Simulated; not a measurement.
**AlIn (built on the sites of a database entry of ScBi): a soft mode frozen in**

Aim: this structure of AlIn (built on the sites of a database entry of ScBi) is to be tested for unstable modes, and one is followed downhill.

Calculated with an electronic-structure code; DFT PBEsol, scalar-relativistic, plane waves, PAW.

The structure was built from a prototype and need not be the compound's stable phase.

**1. Set-up**

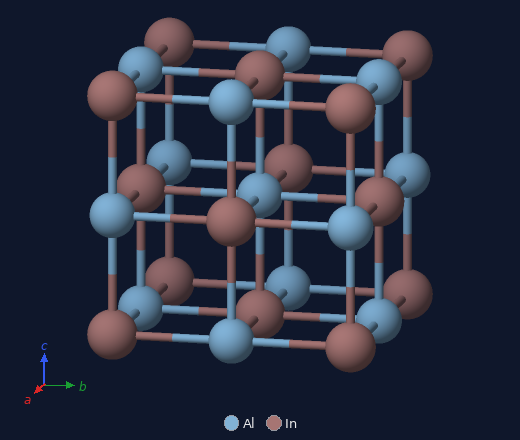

The cell as given, slightly off an axis (aluminium light blue, indium brown). This picture shows the conventional cell, with its axes. Some periodic images of atoms are drawn too.

**2. The dispersion**

The cell comes from relaxations at this level that are not shown. Stability and thermal properties need the whole zone. Linear response on a 4×4×4 q mesh gives force constants as far as a supercell of that size would.

input.yaml reads:

```yaml
crystal:
  lattice:
    - [0.0, 2.8518048579, 2.8518048579]
    - [2.8518048579, 0.0, 2.8518048579]
    - [2.8518048579, 2.8518048579, 0.0]
  atoms:
    - { symbol: Al, position: [0.5, 0.5, 0.5] }
    - { symbol: In, position: [0.0, 0.0, 0.0] }
kpoints:
  mp_grid: { grid: [12, 12, 12] }
hamiltonian:
  xc: pbesol
scf:
  occupations: { method: methfessel_paxton, width: 0.2 }
output:
  eigenvalues: true
phonons:
  method: dfpt
  qmesh: [4, 4, 4]
  temperatures: { t_max: 1000, t_step: 50 }
  qpath:
    path:
      - [[0.0, 0.0, 0.0], [0.5, 0.0, 0.5], [0.625, 0.25, 0.625]]
      - [[0.375, 0.375, 0.75], [0.0, 0.0, 0.0], [0.5, 0.5, 0.5], [0.5, 0.25, 0.75], [0.5, 0.0, 0.5]]
    npoints: 10
```

Run with:

```bash
$ dft run input.yaml --threads 4 --pin off --max-ram 7168MiB --backend cpu --events-out ev --progress --plain --runs-dir out
```

Numbers of over 12 decimals in the logs are rounded to 6 here.

Output:

```text
Engine: dft, x86_64-unknown-linux-gnu
Pseudopotentials: kind: paw
Pseudopotential: Al, paw, valence charge 3, recommended cutoff 420 eV (normal), Al.paw
Pseudopotential: In, paw, valence charge 13, recommended cutoff 420 eV (normal), In.paw
Functional definition: PBEsol
  exchange = pbesol_x
  correlation = pbesol_c
Crystal: 2 atoms, lattice volume = 46.386 Å³
Basis set: ecut = 420 eV, 893 PW (Γ), exchange–correlation on 54×54×54 points (8 copies of the dense FFT grid, shifted against one another)
Bands: 12, of which v1, the nominal top of the filled ones, is band 8 counted from 1 (7 counted from 0)
Symmetry: 48 space group operations
k-points: 72 of 1728
Non-local potential: Al, projectors of the file, l = 0: 2, l = 1: 2, l = 2: 1
Non-local potential: In, projectors of the file, l = 0: 2, l = 1: 2, l = 2: 2, l = 3: 2
PAW form: soft (Blöchl's): semilocal exchange-correlation on the pseudo side does not see the compensation charge
PAW frozen core: Al, regenerated for the run's functional, and the local potential with it (the file was generated under x = pbe(κ = 0.804, μ = 0.219515), c = pbe(β = 0.066725))
PAW frozen core: In, regenerated for the run's functional, and the local potential with it (the file was generated under x = pbe(κ = 0.804, μ = 0.219515), c = pbe(β = 0.066725))
PAW one-centre angular grid: Al, 110 points (default); XC on 64 Gauss nodes
PAW one-centre angular grid: In, 590 points (default); XC on 64 Gauss nodes
Initial density: superposition of atomic densities (neutral atoms: chi_scale 0, normalization atom), corrected by the library's trained network
Initial wavefunctions: pseudopotential atomic-orbital guess
Functional: x = pbesol(κ = 0.804, μ = 0.123457), c = pbesol(β = 0.046)
SCF iter   1: F=—  HF=-6049.382541 eV  |F-HF|=—  |Δ(HF+E_count)|=         —  Δρ=2.71e-3  dr2=3.68e-3  ethr=1.77e-3  ⟨swp⟩=5.2  Hψ=5213  notcnv=0
preconditioner: auto → Kerker (q_TF=auto, 2.285 Å⁻¹)  [metal: Δε(μ)=0.048 eV  Ē_g=14.441 eV  σ=0.200 eV  W_gap=0.20  n_scr=14 (ndim 8)  ℏωp=21.8 eV  f_vac=0.000  D(μ)=0.62/eV (n_scr^D=0)]
SCF iter   2: F=—  HF=-6049.380473 eV  |F-HF|=—  |Δ(HF+E_count)|=   2.07e-3  S|Δr|=    0.00e0  Δρ=1.66e-3  dr2=1.61e-3  ethr=2.30e-5  ⟨swp⟩=1.2  Hψ=1470  notcnv=0
SCF iter   3: F=—  HF=-6049.380035 eV  |F-HF|=—  |Δ(HF+E_count)|=   4.38e-4  S|Δr|=    0.00e0  Δρ=7.58e-4  dr2=1.95e-4  ethr=1.00e-5  ⟨swp⟩=2.4  Hψ=1356  notcnv=0
SCF iter   4: F=—  HF=-6049.380025 eV  |F-HF|=—  |Δ(HF+E_count)|=   9.57e-6  S|Δr|=    0.00e0  Δρ=6.08e-4  dr2=1.41e-4  ethr=1.22e-6  ⟨swp⟩=2.0  Hψ=1410  notcnv=0
SCF iter   5: F=—  HF=-6049.379981 eV  |F-HF|=—  |Δ(HF+E_count)|=   4.46e-5  S|Δr|=    0.00e0  Δρ=3.23e-4  dr2=3.90e-5  ethr=8.81e-7  ⟨swp⟩=2.0  Hψ=1228  notcnv=0
SCF iter   6: F=—  HF=-6049.379967 eV  |F-HF|=—  |Δ(HF+E_count)|=   1.37e-5  S|Δr|=    0.00e0  Δρ=1.08e-4  dr2=4.28e-6  ethr=2.44e-7  ⟨swp⟩=2.8  Hψ=1410  notcnv=0
SCF iter   7: F=—  HF=-6049.379963 eV  |F-HF|=—  |Δ(HF+E_count)|=   3.52e-6  S|Δr|=    0.00e0  Δρ=1.58e-5  dr2=9.84e-8  ethr=2.67e-8  ⟨swp⟩=2.0  Hψ=1210  notcnv=0
SCF iter   8: F=—  HF=-6049.379964 eV  |F-HF|=—  |Δ(HF+E_count)|=   9.97e-7  S|Δr|=    0.00e0  Δρ=1.01e-6  dr2=4.83e-10  ethr=6.15e-10  ⟨swp⟩=2.1  Hψ=1354  notcnv=0
SCF iter   9: F=-6049.379964 eV  HF=-6049.379964 eV  |F-HF|=3.64e-12  |Δ(HF+E_count)|=  1.73e-10  S|Δr|=    0.00e0  Δρ=4.55e-8  dr2=5.92e-13  ethr=1.00e-12  ⟨swp⟩=5.4  Hψ=4225  notcnv=0
SCF 1 converged in 9 iterations: F = -6049.379964 eV  dr2 = 5.92e-13
  greatest PAW one-centre occupation: 0.980 electrons in one spin orbital (limit 2), on the In atom at site 1 (counted from 0), in its partial waves of l = 2
Initial density: read from a saved state, or passed on in memory by an earlier SCF of this step, an earlier step, the calling program or the single point that the run made first
iter 1 solved again at ethr=5.50e-7 eV; its pass at ethr=3.10e-3 eV (dr2=8.80e-5 eV) is discarded
SCF iter   1: F=—  HF=-6049.379965 eV  |F-HF|=—  |Δ(HF+E_count)|=         —  Δρ=9.58e-7  dr2=1.73e-10  ethr=5.50e-7  ⟨swp⟩=2.3  Hψ=7329  notcnv=0
eigensolver tolerance schedule: the retry pair's looser diagonalisation over-reported the residual by 509702.95 of it (diagonalisation noise at an unbounded share of the residual, at the tolerance the schedule requests for it); recorded, not acted on — ethr = c·dr2/N_el stays at c = 1.0e-1
preconditioner: auto → Kerker (q_TF=auto, 2.285 Å⁻¹)  [metal: Δε(μ)=0.055 eV  Ē_g=14.486 eV  σ=0.200 eV  W_gap=0.22  n_scr=14 (ndim 8)  ℏωp=21.8 eV  f_vac=0.000  D(μ)=0.62/eV (n_scr^D=0)]
SCF iter   2: F=—  HF=-6049.379964 eV  |F-HF|=—  |Δ(HF+E_count)|=   7.50e-7  S|Δr|=    0.00e0  Δρ=6.17e-7  dr2=7.89e-11  ethr=1.08e-12  ⟨swp⟩=3.6  Hψ=2102  notcnv=0
SCF iter   3: F=—  HF=-6049.379964 eV  |F-HF|=—  |Δ(HF+E_count)|=  3.55e-11  S|Δr|=    0.00e0  Δρ=3.69e-7  dr2=2.61e-11  ethr=1.00e-12  ⟨swp⟩=1.0  Hψ=864  notcnv=0
SCF iter   4: F=-6049.379964 eV  HF=-6049.379964 eV  |F-HF|=5.46e-12  |Δ(HF+E_count)|=  1.00e-11  S|Δr|=    0.00e0  Δρ=1.65e-7  dr2=4.80e-12  ethr=1.00e-12  ⟨swp⟩=1.7  Hψ=2777  notcnv=0
SCF 2 converged in 4 iterations: F = -6049.379964 eV  dr2 = 4.80e-12
phonons: the bands overlap, so this run is a metal and interpolates without the dipole-dipole term. If the crystal is really an insulator or semiconductor, its LO-TO splitting is missing
NSCF: frozen V_eff on 72 k-points
NSCF: frozen V_eff on 163 k-points
DFPT response loops at q = (0, 0, 0) (fractional): preconditioner auto → Kerker (q_TF=auto, 2.285 Å⁻¹) (partly filled bands, converged f_vac=0.000); β = 1.00, the filter's whole step (`scf.mixing.beta` (0.50) is not read by the response loops under this deck's `scf.mixing.preconditioner`; to damp them name `kerker` or `kerker_dos`, under which they read `scf.mixing.beta`, and type it under 1.00, their step now; both keys bind the ground state too); Broyden in place of MSR1
NSCF: frozen V_eff on 1872 k-points
DFPT response loops at q = (0, 0, 0.25) (fractional): mixed as the last ones told, above
NSCF: frozen V_eff on 952 k-points
DFPT response loops at q = (0, 0, -0.5) (fractional): mixed as the last ones told, above
NSCF: frozen V_eff on 1020 k-points
DFPT response loops at q = (0, 0.25, 0.25) (fractional): mixed as the last ones told, above
NSCF: frozen V_eff on 3456 k-points
DFPT response loops at q = (0, 0.25, -0.5) (fractional): mixed as the last ones told, above
NSCF: frozen V_eff on 1872 k-points
DFPT response loops at q = (0, 0.25, -0.25) (fractional): mixed as the last ones told, above
NSCF: frozen V_eff on 560 k-points
DFPT response loops at q = (0, -0.5, -0.5) (fractional): mixed as the last ones told, above
NSCF: frozen V_eff on 1020 k-points
DFPT response loops at q = (0.25, -0.5, -0.25) (fractional): mixed as the last ones told, above
SCF converged after 9 iterations
Stability not checked: this state was not tested for a lower state beside it, because cold or Methfessel-Paxton smearing, or corrected tetrahedra, fill the levels in a way that the test cannot read (fill_not_monotonic; see scf.lower_state_search)
Free energy (F): -6049.379964 eV
Harris-Foulkes:  -6049.379964 eV  (|F-HF|=3.64e-12)
Internal energy: -6049.383225 eV  (E = F + TS)
E sigma→0 (E₀):  -6049.380779 eV
Entropy (-TS):   0.003260 eV (1.630 meV/atom)
Fermi energy:    7.979629 eV
--- Per-component energies (eV) ---
  E_band       = -38.243684
  E_kinetic    = 263.482607
  E_local      = -1280.922041  (includes V_loc(G=0)·N_el)
  E_nonlocal   = 377.976200
  E_hartree    = 516.471536
  E_xc         = -252.571647
  E_vxc        = -128.536757  (∫ρ·V_xc dr)
  E_paw        = -4536.585913  (= ΣΔE_a)
  E_vpaw       = -303.186797  (= ΣTr[D̂ρ^β])
  E_aug_tail   = 0.000022  (compensation charges beyond the density's cutoff)
  E_ewald      = -1137.489032
  E_core_change = 0.255042  (= ΣΔE_core)
  E_smearing   = 0.003260  (= −TS)
  E_closure    = 0.000000  (closes the sum)
  Σ components = -6049.379964   (vs F -6049.379964, Δ=0.00e0)
--- Band table (eV; the first three rows and the last of 72) ---
  k-point 0: bands = [... 4 lower, -6.3382, -1.5669, 10.4315, 10.4315, 10.4315, 13.1089, 14.5346, 14.5346]
  k-point 1: bands = [... 4 lower, -6.3348, -1.4685, 9.5361, 10.3990, 10.3990, 13.4624, 14.5134, 14.7034]
  k-point 2: bands = [... 4 lower, -6.3245, -1.1729, 7.9271, 10.3374, 10.3374, 13.2343, 14.2013, 14.2013]
  k-point 71: bands = [... 4 lower, -6.2460, 3.3581, 4.1743, 5.2421, 5.2421, 12.9826, 13.1252, 15.1111]
--- Phonons (Γ-DFPT): 2 representative perturbations + reference (Σ response iterations 7) ---
  ASR residual: 1.123e-5 → 0.000e0 eV/Å²; symmetrization residual: 2.296e-6 eV/Å²
  ASR residual per site (eV/Å²): 3.98e-6 1.12e-5
  Γ frequencies (cm⁻¹): 0.00 0.00 0.00 213.37 213.37 213.37
--- Phonons (arbitrary-q DFPT): 8 irreducible q on the 4×4×4 mesh ---
  q = [0.0000, 0.0000, 0.0000] (star 1, of the zone-centre solve; hermiticity 1.26e-6, symmetrization 4.31e-12): -0.00 0.00 0.00 213.37 213.37 213.37
  q = [0.0000, 0.0000, 0.2500] (star 8, 2 solved perturbations on 936 of 1728 k-point pairs; hermiticity 1.56e-6, symmetrization 3.18e-12): 57.73 57.73 62.28 191.91 191.91 194.86
  q = [0.0000, 0.0000, -0.5000] (star 4, 2 solved perturbations on 476 of 1728 k-point pairs; hermiticity 1.81e-11, symmetrization 9.82e-12): 88.61 88.61 96.43 157.81 159.46 159.46
  q = [0.0000, 0.2500, 0.2500] (star 6, 4 solved perturbations in 1608 linear systems a pass and spin channel, the states on 510 of 1728 k-point pairs; hermiticity 2.37e-6, symmetrization 3.68e-13): -27.16 -27.16 84.13 167.11 213.09 213.09
  q = [0.0000, 0.2500, -0.5000] (star 24, 4 solved perturbations in 5328 linear systems a pass and spin channel, the states on 1728 of 1728 k-point pairs; hermiticity 4.37e-6, symmetrization 8.33e-12): -32.31 38.02 49.97 199.48 200.49 203.93
  q = [0.0000, 0.2500, -0.2500] (star 12, 4 solved perturbations in 2892 linear systems a pass and spin channel, the states on 936 of 1728 k-point pairs; hermiticity 3.35e-6, symmetrization 5.12e-13): -46.82 85.22 86.43 160.95 165.91 222.52
  q = [0.0000, -0.5000, -0.5000] (star 3, 4 solved perturbations in 886 linear systems a pass and spin channel, the states on 280 of 1728 k-point pairs; hermiticity 3.88e-6, symmetrization 2.47e-11): -53.79 -39.04 -39.04 218.27 218.27 235.57
  q = [0.2500, -0.5000, -0.2500] (star 6, 4 solved perturbations in 1544 linear systems a pass and spin channel, the states on 510 of 1728 k-point pairs; hermiticity 4.97e-6, symmetrization 1.33e-11): -55.20 -55.20 85.51 158.30 226.79 226.79
  sum rule: each row above includes the acoustic sum rule's correction from the zone centre's row sums; it moved no ω² by more than (0.20 cm⁻¹)²
  mesh force constants: q→R imaginary residual 9.48e-18; ASR residual 1.123e-5 → 0.000e0 eV/Å²; symmetrization residual 2.665e-15 eV/Å²
  interpolated dispersion: 62 rows × 6 modes
  density of states and harmonic sums: on the 20×20×20 q-mesh, interpolated from the force constants of a 4×4×4 supercell (no non-analytic term)
  largest difference from the sums on the solved wave vectors: F 2.47e-2 eV, S 2.69e-5 and C_V 3.19e-6 eV/K
  zero-point energy: 0.043573 eV/cell   skipped modes (ω ≤ 0): 286, of them read as no rigid motion or as one in doubt: 283 (1.099e0 modes/cell left out, lowest -58.21 cm⁻¹)   left out of the sums: 1.83e-1 of the cell's modes: C_V's classical limit lies that fraction below 3 k_B per atom; for a crystal, a wire or a layer, F and S can be off by more, and a phonons.interpolated_qmesh denser along its periods is the remedy for the sampling
```

Run time: 2 min. Hardware: 4 threads of Intel Xeon 6975P-C (Granite Rapids), shared host; peak memory 2.5 GiB; 7.4 min of CPU time.

Numbers from this step:

```yaml
volume_per_atom: 23.19 Å³
gap_on_the_k_mesh: 0 eV
sum_rule_residual_before_enforcement: 1.12e-5 eV/Å²
lowest_frequency_on_the_path: -58.46 cm⁻¹
point_group: m-3m
highest_frequency_on_the_path_or_at_a_solved_wavevector: 235.6 cm⁻¹
highest_optical_mode_at_the_zone_centre_no_lo_to_term: 213.4 cm⁻¹
lowest_optical_zone_centre_mode: 213.4 cm⁻¹
lowest_mode_on_the_q_mesh_acoustic_modes_at_gamma_apart: -55.2 cm⁻¹
```

Frequencies (cm⁻¹) solved at each irreducible wavevector; negative means imaginary. Frequencies by wavevector, by row:

```tsv
q in reciprocal lattice units	star	mode 1	mode 2	mode 3	mode 4	mode 5	mode 6
0 0 0	1	0	0	0	213.4	213.4	213.4
0 0 0.25	8	57.7	57.7	62.3	191.9	191.9	194.9
0 0 -0.5	4	88.6	88.6	96.4	157.8	159.5	159.5
0 0.25 0.25	6	-27.2	-27.2	84.1	167.1	213.1	213.1
0 0.25 -0.5	24	-32.3	38	50	199.5	200.5	203.9
0 0.25 -0.25	12	-46.8	85.2	86.4	160.9	165.9	222.5
0 -0.5 -0.5	3	-53.8	-39	-39	218.3	218.3	235.6
0.25 -0.5 -0.25	6	-55.2	-55.2	85.5	158.3	226.8	226.8
```

Interpolated from a 4×4×4 q mesh. Phonon branches along the path, in cm⁻¹:

```tsv
point	branch 1	branch 2	branch 3	branch 4	branch 5	branch 6
Γ	0	0	0	213	213	213
X	-54	-39	-39	218	218	236
U	-58	24	37	202	202	227
jump to K	-58	24	37	202	202	227
Γ	0	0	0	213	213	213
L	89	89	96	158	160	160
W	-55	-55	86	158	227	227
X	-54	-39	-39	218	218	236
```

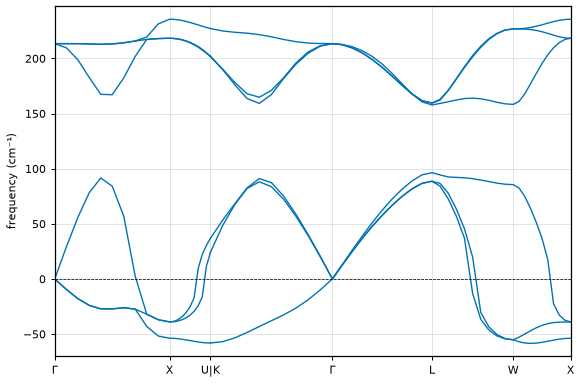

Phonon branches along the path.

Symmetry leaves 8 wavevectors to solve. The lowest mode among them, the acoustic zeros apart, lies at q = (0.25, -0.5, -0.25) and is imaginary, 55.2i cm⁻¹, so the energy falls along it. Between them the interpolated path dips to 58i cm⁻¹.

**3. The mode frozen in, largest atomic shift 0 Å**

The mode followed lies at q = (0.25, -0.5, -0.25) with frequency 55.2i cm⁻¹ and is 2-fold degenerate, the softest among the wavevectors solved. At small amplitude the distorted cell has space group no. 121 by a symmetry search on the positions. The undistorted cell that holds it gives the zero of energy on the same k mesh.

System of this step: AlIn (built on the sites of a database entry of ScBi). The structure is cubic, space group Fm-3m (No. 225). The conventional cell has a = 5.704 Å, b = 5.704 Å, c = 5.704 Å, α = 90.00°, β = 90.00°, γ = 90.00°. Al has 6 In at 2.85 Å nearest. In has 6 Al at 2.85 Å nearest. Farther neighbours are not listed.

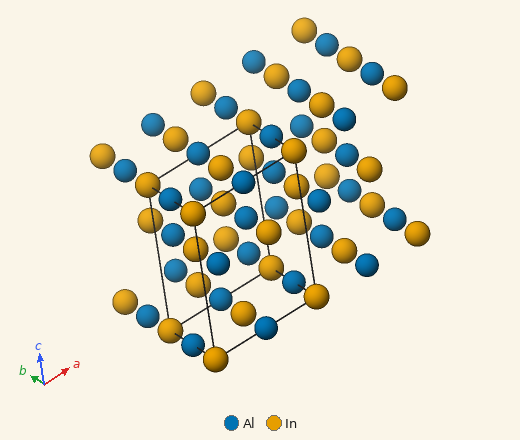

The cell of this step (aluminium blue, indium orange). 2×2×1 cells are drawn. Some periodic images of atoms are drawn too.

input.yaml reads:

```yaml
crystal:
  lattice:
    - [0.0, 0.0, -5.7036097157]
    - [5.7036097157, 0.0, 0.0]
    - [2.8518048579, -5.7036097157, -2.8518048579]
  atoms:
    - { symbol: Al, position: [0.5, 0.0, 0.0] }
    - { symbol: Al, position: [0.0, 0.5, 0.0] }
    - { symbol: Al, position: [0.25, 0.25, 0.5] }
    - { symbol: Al, position: [0.75, 0.75, 0.5] }
    - { symbol: In, position: [0.5, 0.5, 0.0] }
    - { symbol: In, position: [0.0, 0.0, 0.0] }
    - { symbol: In, position: [0.25, 0.75, 0.5] }
    - { symbol: In, position: [0.75, 0.25, 0.5] }
kpoints:
  mp_grid: { grid: [8, 8, 8] }
hamiltonian:
  xc: pbesol
scf:
  occupations: { method: methfessel_paxton, width: 0.2 }
output:
  forces: true
  stress: true
  eigenvalues: true
```

Output:

```text
[...]
Crystal: 8 atoms, lattice volume = 185.545 Å³
Basis set: ecut = 420 eV, 3611 PW (Γ), exchange–correlation on 80×80×96 points (8 copies of the dense FFT grid, shifted against one another)
Bands: 40, of which v1, the nominal top of the filled ones, is band 32 counted from 1 (31 counted from 0)
Symmetry: 64 space group operations
[...]
k-points: 59 of 512
[...]
k-point 0: bands = [... 28 lower, 5.2427, 5.2427, 5.2427, 7.2805, 7.3155, 7.3155, 10.4280, 10.4319, ... 4 higher]
  k-point 1: bands = [... 28 lower, 4.8243, 5.8367, 5.8367, 7.3447, 7.3905, 7.3905, 10.0796, 10.1981, ... 4 higher]
  k-point 2: bands = [... 28 lower, 6.1260, 6.4811, 6.4811, 7.5465, 7.6127, 7.6127, 9.4134, 9.6584, ... 4 higher]
  k-point 58: bands = [... 28 lower, 8.3458, 8.3458, 8.3458, 8.3458, 10.1848, 10.1848, 10.1848, 10.1848, ... 4 higher]
[key lines of the parts left out:]
SCF converged after 7 iterations
Free energy (F): -24197.498309 eV
Fermi energy:    8.004492 eV
P = ⅓ Tr σ = -0.0511 GPa (-0.511 kbar)
```

Run time: 3.9 s. Hardware: 4 threads; peak memory 0.78 GiB.

This step gave:

* pressure: -0.05113 GPa
* energy from the undistorted cell: 0 meV/atom

The run ends at a pressure of -0.05 GPa.

**4. The mode frozen in, largest atomic shift 0.6 Å**

The atoms are moved along the unstable eigenvector, the largest shift by 0.6 Å, with the cell fixed.

input.yaml, the sections that differ from step 3:

```yaml
crystal:
  lattice:
    - [0.0, 0.0, -5.7036097157]
    - [5.7036097157, 0.0, 0.0]
    - [2.8518048579, -5.7036097157, -2.8518048579]
  atoms:
    - { symbol: Al, position: [0.4256148142, -0.0743851858, 0.0] }
    - { symbol: Al, position: [0.0743851858, 0.5743851858, 0.0] }
    - { symbol: Al, position: [0.1756148142, 0.3243851858, 0.5] }
    - { symbol: Al, position: [0.8243851858, 0.6756148142, 0.5] }
    - { symbol: In, position: [0.5638781247, 0.4361218753, 0.0] }
    - { symbol: In, position: [-0.0638781247, 0.0638781247, 0.0] }
    - { symbol: In, position: [0.3138781247, 0.8138781247, 0.5] }
    - { symbol: In, position: [0.6861218753, 0.1861218753, 0.5] }
# kpoints, hamiltonian, scf, output: as in step 3
```

Output:

```text
[...]
Crystal: 8 atoms, lattice volume = 185.545 Å³
Basis set: ecut = 420 eV, 3611 PW (Γ), exchange–correlation on 80×80×96 points (8 copies of the dense FFT grid, shifted against one another)
Bands: 40, of which v1, the nominal top of the filled ones, is band 32 counted from 1 (31 counted from 0)
Symmetry: 8 space group operations
[...]
k-points: 59 of 512 (time reversal used)
[...]
k-point 0: bands = [... 28 lower, 4.4690, 6.0063, 6.0449, 7.4332, 7.8406, 7.8406, 9.6366, 11.1942, ... 4 higher]
  k-point 1: bands = [... 28 lower, 4.8642, 5.5309, 6.6277, 7.4979, 7.9098, 7.9098, 9.7030, 10.6083, ... 4 higher]
  k-point 2: bands = [... 28 lower, 5.5642, 6.1562, 7.2921, 7.6906, 8.1082, 8.1082, 9.7139, 9.9297, ... 4 higher]
  k-point 58: bands = [... 28 lower, 7.9782, 8.0836, 8.7920, 8.7920, 9.8770, 10.3407, 10.5514, 10.5736, ... 4 higher]
[key lines of the parts left out:]
SCF converged after 7 iterations
Free energy (F): -24197.852357 eV
Fermi energy:    8.142480 eV
P = ⅓ Tr σ = -1.3175 GPa (-13.175 kbar)
```

It took 5.1 s on 4 threads; peak memory 0.72 GiB; 19 s of CPU time.

This step gave:

- pressure: -1.318 GPa
- energy from the undistorted cell: -44.25 meV/atom

The energy, extrapolated to zero smearing, is -44.25 meV/atom against the undistorted cell.

The run ends at a pressure of -1.32 GPa, with forces up to 0.36 eV/Å.

**5. Energy along the mode, all amplitudes (two of the runs are shown above)**

An imaginary frequency means negative curvature, so the energy should fall and then rise again as anharmonic terms take over.

This step gave:

```
depth at the lowest point sampled  : 44.25 meV/atom
largest atomic shift at that point : 0.6 Å
```

Table of energy from the parent by largest atomic shift:

```tsv
largest atomic shift (Å)	energy from the parent (meV/atom)
0.000	0
0.040	-0.501
0.080	-1.99
0.140	-5.96
0.220	-14.0
0.320	-26.8
0.450	-42.9
0.600	-44.3
```

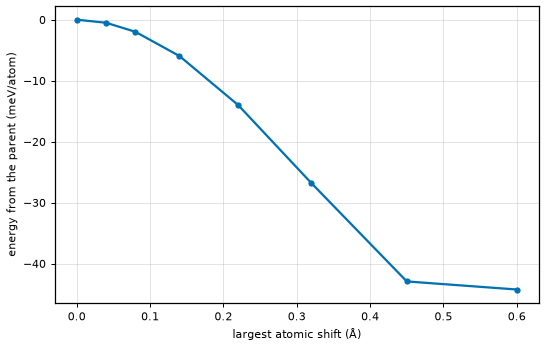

Energy from the parent, plotted against largest atomic shift.

Displacement at unit largest shift by atom:

```tsv
atom	x (Å)	y (Å)	z (Å)	size
Al1	-0.707	0.000	0.707	1.000
Al2	0.707	0.000	-0.707	1.000
Al3	0.707	0.000	0.707	1.000
Al4	-0.707	0.000	-0.707	1.000
In5	-0.607	0.000	-0.607	0.858
In6	0.607	0.000	0.607	0.858
In7	0.607	0.000	-0.607	0.858
In8	-0.607	0.000	0.607	0.858
```

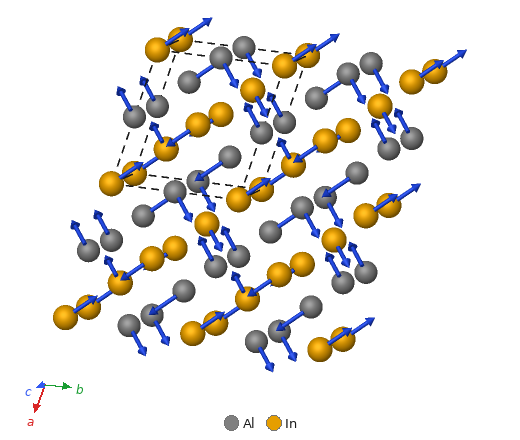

Displacement at unit largest shift as arrows, the longest 1.000 Å. 2×2×1 cells are drawn. Some periodic images of atoms are drawn too.

The lowest of the steps tried is the last one, at 0.6 Å, 44.3 meV/atom below the parent; the bottom of the well need not coincide with a step.

(Continued in part 2 of 3.)

[Logs are printed without paths, hosts, clocks, repeated set-up lines and the standing remarks that a program may print on its own settings, such as how far it seeks lower states.]

[Hosts, paths, dates, database ids (printed as entryN), source tags and the programs' standing remarks are cut or masked in the printed files.]
